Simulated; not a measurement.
C4H10S: which of these isomers lies lowest?

4 of its isomers, all singlets with charge 0: A = 1-butanethiol `CCCCS`; B = diethyl sulfide `CCSCC`; C = 2-methyl-2-propanethiol `CC(C)(C)S`; D = methyl propyl sulfide `CCCSC`.

Shapes, held fixed at every level: PBE0-D4/def2-TZVP. Flexible molecules stand in one conformer, not always the lowest. Programs: an electronic-structure code.

Enthalpies at 298 K in kJ/mol, with harmonic thermal terms from PBE0-D4/def2-TZVP. Measured gas-phase heats of formation: A CRC Handbook of Chemistry and Physics; B CRC Handbook of Chemistry and Physics; C CRC Handbook of Chemistry and Physics; D CRC Handbook of Chemistry and Physics.

```
               level                    kind  B − A  C − A  D − A
   PBE-D4/def2-TZVPP                     GGA   +1.2  -16.1   +2.8
 BHLYP-D4/def2-TZVPP           global hybrid   +5.8  -14.8   +7.1
  PBE0-D4/def2-TZVPP           global hybrid   +4.2  -15.3   +5.3
  wB97M-V/def2-TZVPP  range-separated hybrid   +5.9  -18.5   +6.8
  wB97X-V/def2-TZVPP  range-separated hybrid   +6.3  -16.4   +7.1
        MP2/def2-SVP     perturbation theory  +14.7  -27.0  +16.4
    CCSD(T)/def2-SVP   coupled cluster or CI  +17.5  -23.1  +18.7
CCSD(T)/CBS estimate   coupled cluster or CI   +6.2  -20.3   +8.0
            measured              experiment   +4.5  -21.6   +5.8
```

Experiment puts C lowest of these. All levels agree on that. A flexible isomer may stand in a higher conformer, which biases the errors below by several kJ/mol. Mean absolute errors: CCSD(T)/CBS estimate 1.7; wB97M-V/def2-TZVPP 1.8; PBE0-D4/def2-TZVPP 2.4; wB97X-V/def2-TZVPP 2.8; BHLYP-D4/def2-TZVPP 3.1; PBE-D4/def2-TZVPP 3.9; MP2/def2-SVP 8.7; CCSD(T)/def2-SVP 9.1 kJ/mol. The CBS estimate extrapolates MP2 from def2-TZVPP and def2-QZVPP and adds CCSD(T) − MP2 in the triple-zeta set, cores frozen. Gaps this small can turn on the conformers taken.

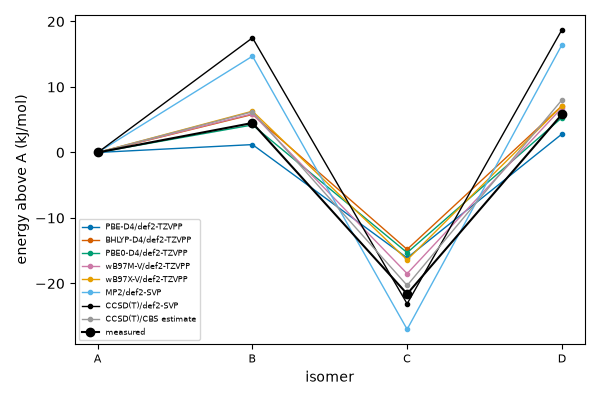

Relative energies of the isomers.

Run times: 28 of the runs behind this (inputs of 15 atoms) needed 2.8 s to 5.1 min of wall time each (median 7.8 s), on 4 threads of various Arm Neoverse and Intel Xeon processors. For example: PBE-D4/def2-TZVPP single point (4 runs), 2.8 to 4.3 s each; PBE0-D4/def2-TZVPP single point (4 runs), 3.2 to 4.6 s each; wB97X-V/def2-TZVPP single point (4 runs), 8.5 to 12 s each; PBE0-D4/def2-TZVP vibrational analysis (4 runs), 3.5 to 5.1 min each. The times give a sense of scale, and aren't a controlled comparison. The hosts were shared, so the times are rough. The program was a development build.
